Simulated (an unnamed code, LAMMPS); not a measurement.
# Charge trapping in glassy 40SiO2-28Al2O3-16Li2O-16SrO (mol %) (85 atoms), part 3 of 4

Aim: add and remove one electron in glassy 40SiO2-28Al2O3-16Li2O-16SrO (mol %) (85 atoms), with atoms held and relaxed, and read trapping energy and localisation.

unnamed code; Kohn-Sham DFT, PBE, PAW (set soft_2), plane waves.

The cell: 10 Si, 14 Al, 8 Li, 4 Sr and 49 O. The quench rate of 6 K/ps is orders of magnitude faster than experiment. The starting topology of bonds comes from the classical model. The Brillouin zone is sampled at Γ only, in a cell whose shortest periodic width is 10 Å.

So far. Step 6 (An extra electron, atoms relaxed): The relaxation converged after 7 steps, 0.0717 eV below its start, with a largest force component of 0.033 eV/Å. Step 6 (An extra electron, atoms relaxed): An extra electron, atoms relaxed: the energy stands 7.42 eV above that of the reference, with a moment of 1.00 μB.

### Step 7. An extra electron, levels at the relaxed geometry

A single point at the new geometry gives levels and spin density.

Contents of input.yaml:

```yaml
crystal:
  lattice:
    - [10.3272, 0.0, 0.0]
    - [0.0, 10.3272, 0.0]
    - [0.0, 0.0, 10.3272]
  atoms:
    - { symbol: Si, position: [0.70561, 0.32466, 0.2957] }
    - { symbol: Si, position: [0.9037, 0.5457, 0.92379] }
    - { symbol: Si, position: [0.25553, 0.2979, 0.82264] }
    - { symbol: Si, position: [0.14598, 0.51182, 0.13072] }
    - { symbol: Si, position: [0.26424, 0.71965, 0.96268] }
    - { symbol: Si, position: [0.22303, 0.26081, 0.45051] }
    [... 73 atom lines left out ...]
    - { symbol: O, position: [0.44556, 0.42671, 0.18705] }
    - { symbol: O, position: [0.2686, 0.60448, 0.07818] }
    - { symbol: O, position: [0.35352, 0.34322, 0.43984] }
    - { symbol: O, position: [0.83792, 0.25511, 0.35771] }
    - { symbol: O, position: [0.95181, 0.59417, 0.78492] }
    - { symbol: O, position: [0.10034, 0.27079, 0.81722] }
total_charge: -1
kpoints:
  mp_grid: { grid: [1, 1, 1] }
hamiltonian:
  xc: pbe
scf:
  occupations: { method: fermi_dirac, width: 0.01 }
  lower_state_search: "off"
output:
  forces: true
  stress: true
  populations: true
  dos:
    method: { smearing: { sigma: 0.1 } }
    de: 0.1
    projected: { site_lists: { Al: [Al], Li: [Li], O: [O], Si: [Si], Sr: [Sr] } }
  eigenvalues: true
  write_density: true
  write_potential: true
  volumetric_format: npy
magnetization:
  spin_polarized: true
  initial_magnetization: 1
```

Launch:

```
$ dft run input.yaml --threads 4 --pin off --max-ram 8192MiB --backend cpu --events-out ev --progress --plain --runs-dir out
```

Numbers of over 12 decimals in the logs are rounded to 6 here.

The log of the run:

```text
[...]
Crystal: 85 atoms, lattice volume = 1101.407 Å³
Basis set: ecut = 420 eV, 21559 PW (Γ), exchange–correlation on 144×144×144 points (8 copies of the dense FFT grid, shifted against one another)
Bands: 306, of which v1, the nominal top of the filled ones, is band 221 counted from 1 (220 counted from 0)
Symmetry: 1 space group operations
[...]
k-points: 1
[...]
Starting moments: Σ|m| = 1 μB on 85 of 85 sites
[...]
SCF iter   1: F=—  HF=-57646.251470 eV  |F-HF|=—  |Δ(HF+E_count)|=         —  Δρ=4.78e-2 (↑4.70e-2 ↓4.78e-2)  dr2=1.25e2  dr2_m=6.28e-2  M=1.000 μB ∫|m|=1.012 μB  β_m=1.00  ethr=3.10e-3  ⟨swp⟩=9.0  Hψ=3103  notcnv=0  defer=100
[...]
SCF iter   2: F=—  HF=-57619.693262 eV  |F-HF|=—  |Δ(HF+E_count)|=         —  Δρ=2.41e-2 (↑2.41e-2 ↓2.40e-2)  dr2=3.99e1  dr2_m=6.63e-3  M=1.000 μB ∫|m|=1.033 μB  β_m=0.30  ethr=3.10e-3  ⟨swp⟩=3.0  Hψ=1124  notcnv=0  defer=153
[...]
SCF iter   8: F=—  HF=-57608.050389 eV  |F-HF|=—  |Δ(HF+E_count)|=   8.25e-3  Δρ=3.40e-4 (↑3.40e-4 ↓3.33e-4)  dr2=2.83e-3  dr2_m=4.98e-4  M=1.000 μB ∫|m|=1.032 μB  β_m=0.30  ethr=3.12e-6  ⟨swp⟩=3.0  Hψ=783  notcnv=0  defer=162
[...]
SCF iter  10: F=—  HF=-57608.055217 eV  |F-HF|=—  |Δ(HF+E_count)|=   3.08e-3  Δρ=8.50e-5 (↑8.33e-5 ↓8.50e-5)  dr2=3.56e-4  dr2_m=5.81e-6  M=1.000 μB ∫|m|=1.038 μB  β_m=0.64  ethr=3.69e-7  ⟨swp⟩=3.0  Hψ=891  notcnv=0  defer=162
[...]
SCF iter  15: F=—  HF=-57608.056827 eV  |F-HF|=—  |Δ(HF+E_count)|=   1.86e-7  Δρ=1.85e-6 (↑1.69e-6 ↓1.85e-6)  dr2=1.20e-7  dr2_m=1.75e-9  M=1.000 μB ∫|m|=1.039 μB  β_m=0.74  ethr=2.27e-11  ⟨swp⟩=23.0  Hψ=6095  notcnv=0
SCF iter  16: F=-57608.056827 eV  HF=-57608.056827 eV  |F-HF|=9.28e-9  |Δ(HF+E_count)|=   2.08e-8  Δρ=5.93e-7 (↑5.93e-7 ↓4.71e-7)  dr2=1.69e-8  dr2_m=3.57e-10  M=1.000 μB ∫|m|=1.039 μB  ethr=2.27e-11  ⟨swp⟩=9.0  Hψ=3689  notcnv=0
SCF 1 converged in 16 iterations: F = -57608.056827 eV  dr2 = 1.69e-8
[...]
SCF converged after 16 iterations
Magnetization: 1.0000 μB (221.0000 up, 220.0000 down)
Absolute magnetization: 1.0387 μB (∫|ρ↑−ρ↓|, with the PAW one-centre terms)
[...]
Per-site moments (μB) at R_I (Å): [(0.0006423, 0.671579), (0.00115454, 0.659247), (0.000586139, 0.669501), (0.00116813, 0.667957), (0.000595135, 0.667668), [...]
Free energy (F): -57608.056827 eV
[...]
Internal energy: -57608.056826 eV  (E = F + TS)
E sigma→0 (E₀):  -57608.056827 eV
Entropy (-TS):   -0.000001 eV (-0.000 meV/atom)
Fermi energy:    7.432644 eV
[...]
Σ components = -57608.056827   (vs F -57608.056827, Δ=0.00e0)
--- Forces (eV/Å), atoms counted from 1 ---
  atom   1  Si     0.00114975    -0.00478400     0.01178290
  atom   2  Si    -0.01275264    -0.00526059     0.01450418
  atom   3  Si    -0.02318089    -0.00570005     0.02196096
  atom   4  Si     0.00075793    -0.01859264     0.01443683
[...]
atom  85  O      0.00802404     0.00405935    -0.00051487
  max |Σ_I F_I| component: 1.34e-4 eV/Å
--- Stress (GPa, compression-positive) ---
        0.621216      -0.750436      -1.047225
       -0.750442      -0.083474      -0.390804
       -1.047233      -0.390809      -0.054187
  P = ⅓ Tr σ = 0.1612 GPa (1.612 kbar)
--- Band table (eV) ---
[...]
--- Löwdin populations: 85 sites ---
  site symbol       q [e]    m [muB]
     0     Si      2.3191     0.0033
     1     Si      2.3779     0.0034
     2     Si      2.3989     0.0025
[...]
84      O      7.0094     0.0059
  spilling = 0.011316 (of n_electrons = 441.000000)
```

Elapsed: 71 s, on 4 threads of Arm Neoverse N1, shared host; peak memory 2.1 GiB; 4.7 min of CPU time.

An extra electron, levels at the relaxed geometry: the energy stands 7.42 eV above that of the reference, with a moment of 1.00 μB.

The levels nearest the highest filled one (over half full), pooled over k-points and spins:

| level less the highest filled one (eV) | occupation |
| --- | --- |
| -3.79 | 1 |
| -3.66 | 1 |
| -3.66 | 1 |
| 0 | 1 |
| 0.254 | 0 |
| 0.883 | 0 |
| 1.39 | 0 |
| 1.89 | 0 |

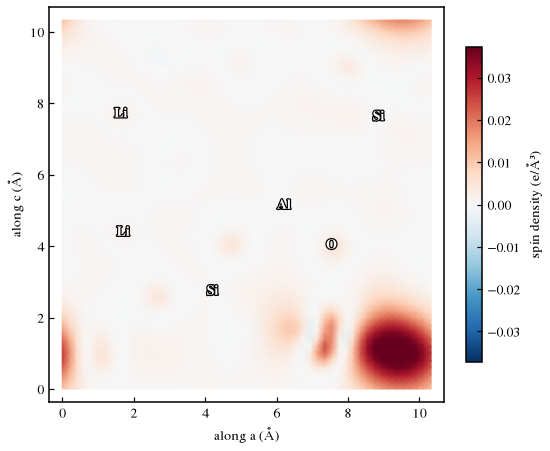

Spin density in the ac plane at fractional y = 0.316, with atoms of Si and Al and Li and O within 0.2 Å of it. The map starts off the cell's origin, so that atoms lie inside it.

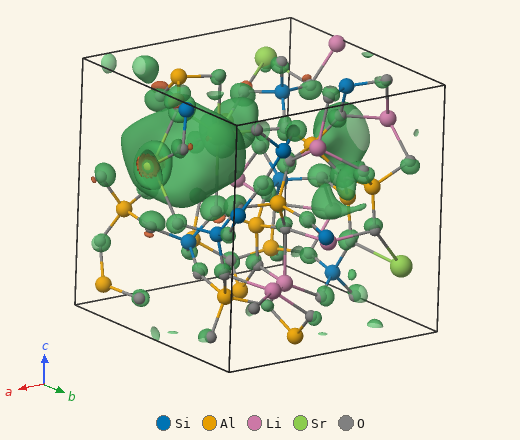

Surfaces of spin density = ±0.0024 e/Å³, which hold about 50 % of the integral of its size. The two colours are the two signs.

### Step 8. Neutral at the geometry of the electron

The neutral cell at the new geometry gives the energy of that geometry without the charge.

Contents of input.yaml:

```yaml
crystal:
  lattice:
    - [10.3272, 0.0, 0.0]
    - [0.0, 10.3272, 0.0]
    - [0.0, 0.0, 10.3272]
  atoms:
    [... the 85 atom lines of step 7 ...]
kpoints:
  mp_grid: { grid: [1, 1, 1] }
hamiltonian:
  xc: pbe
scf:
  occupations: { method: fixed }
output:
  forces: true
  stress: true
  populations: true
  dos:
    method: { smearing: { sigma: 0.1 } }
    de: 0.1
    projected: { site_lists: { Al: [Al], Li: [Li], O: [O], Si: [Si], Sr: [Sr] } }
  eigenvalues: true
```

The log of the run:

```text
[...]
Crystal: 85 atoms, lattice volume = 1101.407 Å³
Basis set: ecut = 420 eV, 21559 PW (Γ), exchange–correlation on 144×144×144 points (8 copies of the dense FFT grid, shifted against one another)
Bands: 305, of which v1, the nominal top of the filled ones, is band 220 counted from 1 (219 counted from 0)
Symmetry: 1 space group operations
[...]
k-points: 1
[...]
SCF iter   1: F=—  HF=-57615.337788 eV  |F-HF|=—  |Δ(HF+E_count)|=         —  Δρ=1.75e-3  dr2=4.64e-2  ethr=1.77e-3  ⟨swp⟩=5.0  Hψ=1173  notcnv=0  defer=83
[...]
SCF iter   8: F=—  HF=-57615.352555 eV  |F-HF|=—  |Δ(HF+E_count)|=   9.83e-7  Δρ=7.71e-6  dr2=5.36e-7  ethr=2.36e-10  ⟨swp⟩=2.0  Hψ=432  notcnv=0  defer=83
SCF iter   9: F=-57615.352555 eV  HF=-57615.352555 eV  |F-HF|=2.10e-8  |Δ(HF+E_count)|=   4.87e-8  Δρ=1.42e-6  dr2=2.46e-8  ethr=2.27e-11  ⟨swp⟩=17.0  Hψ=2349  notcnv=0
SCF 1 converged in 9 iterations: F = -57615.352555 eV  dr2 = 2.46e-8
[...]
SCF converged after 9 iterations
Free energy (F): -57615.352555 eV
[...]
Internal energy: -57615.352555 eV  (E = F + TS)
E sigma→0 (E₀):  -57615.352555 eV
Fermi energy:    3.775194 eV
[...]
Σ components = -57615.352555   (vs F -57615.352555, Δ=0.00e0)
--- Forces (eV/Å), atoms counted from 1 ---
  atom   1  Si    -0.00084357    -0.02482957    -0.36588075
  atom   2  Si     0.16058362     0.29970152     0.33858901
  atom   3  Si     0.04771541    -0.03167850     0.17865792
  atom   4  Si     0.09232014    -0.01683051     0.03069363
[...]
atom  85  O     -0.12167895     0.13838559    -0.16609935
  max |Σ_I F_I| component: 1.09e-4 eV/Å
--- Stress (GPa, compression-positive) ---
        0.893683      -0.744223      -1.183857
       -0.744230      -0.082556      -0.383091
       -1.183865      -0.383096      -0.225184
  P = ⅓ Tr σ = 0.1953 GPa (1.953 kbar)
--- Band table (eV) ---
[...]
--- Löwdin populations: 85 sites ---
  site symbol       q [e]
     0     Si      2.3150
     1     Si      2.3707
     2     Si      2.3947
[...]
84      O      7.0061
  spilling = 0.011061 (of n_electrons = 440.000000)
```

Run time: 25 s. Hardware: 4 threads; peak memory 1.3 GiB.

Neutral at the geometry of the electron: the energy stands 0.124 eV above that of the reference.

### Step 9. An extra hole, atoms held

The electron count changes by one with the atoms held: a vertical process, on a uniform background, with spin and a narrow Fermi–Dirac smearing. Its energy against the neutral cell hangs on the program's zero of potential.

input.yaml, as its differences from that of step 8:

```diff
@@ -6,3 +6,4 @@
   atoms:
-    [... the 85 atom lines of step 7 ...]
+    [... the 85 atom lines of step 4 ...]
+total_charge: 1
 kpoints:
@@ -12,3 +13,4 @@
 scf:
-  occupations: { method: fixed }
+  occupations: { method: fermi_dirac, width: 0.01 }
+  lower_state_search: "off"
 output:
@@ -22 +24,7 @@
   eigenvalues: true
+  write_density: true
+  write_potential: true
+  volumetric_format: npy
+magnetization:
+  spin_polarized: true
+  initial_magnetization: 1
```

The log of the run:

```text
[...]
Crystal: 85 atoms, lattice volume = 1101.407 Å³
Basis set: ecut = 420 eV, 21559 PW (Γ), exchange–correlation on 144×144×144 points (8 copies of the dense FFT grid, shifted against one another)
Bands: 305, of which v1, the nominal top of the filled ones, is band 220 counted from 1 (219 counted from 0)
Symmetry: 1 space group operations
[...]
k-points: 1
[...]
Starting moments: Σ|m| = 1 μB on 85 of 85 sites
[...]
SCF iter   1: F=—  HF=-57662.722042 eV  |F-HF|=—  |Δ(HF+E_count)|=         —  Δρ=5.23e-2 (↑5.15e-2 ↓5.23e-2)  dr2=1.43e2  dr2_m=4.10e-1  M=1.000 μB ∫|m|=1.043 μB  β_m=1.00  ethr=3.10e-3  ⟨swp⟩=8.0  Hψ=3218  notcnv=0  defer=88
[...]
SCF iter   2: F=—  HF=-57631.350656 eV  |F-HF|=—  |Δ(HF+E_count)|=         —  Δρ=2.76e-2 (↑2.49e-2 ↓2.76e-2)  dr2=4.36e1  dr2_m=3.31e-1  M=0.454 μB ∫|m|=0.632 μB  β_m=0.30  ethr=3.10e-3  ⟨swp⟩=3.0  Hψ=1336  notcnv=0  defer=158
[...]
spin=Collinear: Kerker preconditioning applied to the charge; magnetization (m = ρ↑ − ρ↓) channel mixes plain (no charge-response kernel on spin).
SCF iter   3: F=—  HF=-57626.347994 eV  |F-HF|=—  |Δ(HF+E_count)|=    5.00e0  Δρ=1.92e-2 (↑1.87e-2 ↓1.92e-2)  dr2=2.68e1  dr2_m=3.20e-2  M=1.000 μB ∫|m|=1.114 μB  β_m=0.30  ethr=3.10e-3  ⟨swp⟩=2.0  Hψ=725  notcnv=0  defer=160
SCF iter   4: F=—  HF=-57622.899517 eV  |F-HF|=—  |Δ(HF+E_count)|=    3.45e0  Δρ=1.74e-2 (↑1.24e-2 ↓1.74e-2)  dr2=1.53e1  dr2_m=3.66e-1  M=0.943 μB ∫|m|=1.116 μB  β_m=0.30  ethr=3.10e-3  ⟨swp⟩=3.0  Hψ=798  notcnv=0  defer=162
[...]
SCF iter  12: F=—  HF=-57619.049888 eV  |F-HF|=—  |Δ(HF+E_count)|=   2.26e-3  Δρ=4.55e-3 (↑1.56e-3 ↓4.55e-3)  dr2=7.71e-1  dr2_m=3.40e-2  M=1.000 μB ∫|m|=1.110 μB  β_m=0.30  ethr=1.63e-4  ⟨swp⟩=2.0  Hψ=457  notcnv=0  defer=162
[...]
SCF iter  16: F=—  HF=-57618.994295 eV  |F-HF|=—  |Δ(HF+E_count)|=   6.27e-3  Δρ=3.49e-3 (↑6.40e-4 ↓3.49e-3)  dr2=2.54e-1  dr2_m=2.99e-2  M=1.000 μB ∫|m|=1.109 μB  β_m=0.23  ethr=3.70e-5  ⟨swp⟩=4.0  Hψ=518  notcnv=0  defer=162
[...]
SCF iter  33: F=-57618.983770 eV  HF=-57618.983770 eV  |F-HF|=4.35e-9  |Δ(HF+E_count)|=   1.30e-9  Δρ=5.98e-7 (↑1.69e-7 ↓5.98e-7)  dr2=6.77e-9  dr2_m=7.68e-10  M=1.000 μB ∫|m|=1.103 μB  β_m=0.36  ethr=1.62e-12  ⟨swp⟩=5.0  Hψ=2785  notcnv=0
SCF iter  34: F=-57618.983770 eV  HF=-57618.983770 eV  |F-HF|=1.89e-10  |Δ(HF+E_count)|=  4.80e-10  Δρ=1.73e-7 (↑7.45e-8 ↓1.73e-7)  dr2=6.93e-10  dr2_m=5.26e-11  M=1.000 μB ∫|m|=1.103 μB  ethr=1.54e-12  ⟨swp⟩=5.0  Hψ=2607  notcnv=0
SCF 1 converged in 34 iterations: F = -57618.983770 eV  dr2 = 6.93e-10
[...]
SCF converged after 34 iterations
Magnetization: 1.0000 μB (220.0000 up, 219.0000 down)
Absolute magnetization: 1.1032 μB (∫|ρ↑−ρ↓|, with the PAW one-centre terms)
[...]
Per-site moments (μB) at R_I (Å): [(-0.000653489, 0.670962), (-0.000574448, 0.660229), (-9.083317638068476e-5, 0.667897), (-0.000134557, 0.667547), (-5.101103271720493e-5, [...]
Free energy (F): -57618.983770 eV
[...]
Internal energy: -57618.972205 eV  (E = F + TS)
E sigma→0 (E₀):  -57618.977988 eV
Entropy (-TS):   -0.011564 eV (-0.136 meV/atom)
Fermi energy:    3.362812 eV
[...]
Σ components = -57618.983770   (vs F -57618.983770, Δ=0.00e0)
--- Forces (eV/Å), atoms counted from 1 ---
  atom   1  Si     0.65930052     0.00742491     0.11548548
  atom   2  Si     0.18638745    -0.22223779     0.05830879
  atom   3  Si    -0.06525463    -0.12904900    -0.19407803
  atom   4  Si     0.10684364     0.13472553     0.22776068
[...]
atom  85  O     -0.03212994     0.06640329     0.05313845
  max |Σ_I F_I| component: 8.70e-5 eV/Å
--- Stress (GPa, compression-positive) ---
        1.594766      -0.707098      -1.164639
       -0.707104       0.743744      -0.341956
       -1.164646      -0.341963       0.574937
  P = ⅓ Tr σ = 0.9711 GPa (9.711 kbar)
--- Band table (eV) ---
[...]
--- Löwdin populations: 85 sites ---
  site symbol       q [e]    m [muB]
     0     Si      2.3051    -0.0051
     1     Si      2.3574    -0.0057
     2     Si      2.3930    -0.0010
[...]
84      O      7.0000     0.0027
  spilling = 0.010915 (of n_electrons = 439.000000)
```

It took 96 s on 4 threads; peak memory 2.1 GiB; 6.2 min of CPU time.

An extra hole, atoms held: the energy stands 3.51 eV below that of the reference, with a moment of 1.00 μB.

The levels nearest the highest filled one (over half full), pooled over k-points and spins:

| level less the highest filled one (eV) | occupation |
| --- | --- |
| -0.115 | 1 |
| -0.0983 | 1 |
| -0.061 | 0.999 |
| 0 | 0.739 |
| 0.0207 | 0.262 |
| 4.24 | 0 |
| 4.25 | 0 |
| 5.26 | 0 |

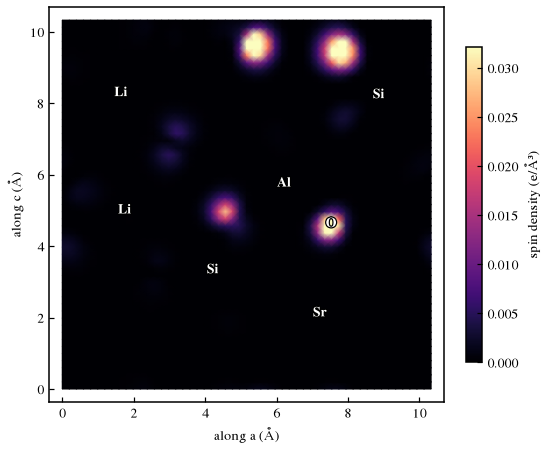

Spin density in the ac plane at fractional y = 0.313, with atoms of Si and Al and Li and Sr and O within 0.2 Å of it. The map starts off the cell's origin, so that atoms lie inside it.

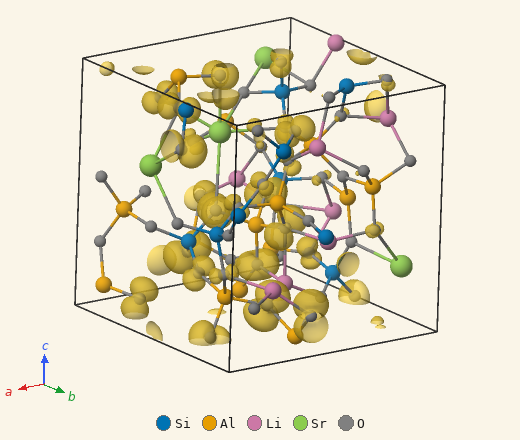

Surface of spin density = 0.0069 e/Å³, which holds about 70 % of the integral of its size.

### Step 10. An extra hole, atoms relaxed

The atoms now respond to the charge; the energy gained comes from screening by the atoms, from trapping if the charge localises, and from any strain left in the reference.

Input and log are left out; they have the form of those shown for this kind of step.

Elapsed: 5.9 min, on 4 threads of Arm Neoverse N1, shared host; peak memory 2 GiB; 23 min of CPU time.

The relaxation converged after 8 steps, 0.109 eV below its start, with a largest force component of 0.025 eV/Å.

An extra hole, atoms relaxed: the energy stands 3.62 eV below that of the reference, with a moment of 1.00 μB.

[end of part 3 of 4]

[Logs are printed without paths, hosts, clocks, repeated set-up lines and the standing remarks that a program may print on its own settings, such as how far it seeks lower states.]

[Hosts, paths, dates, database ids (printed as entryN), source tags and the programs' standing remarks are cut or masked in the printed files.]
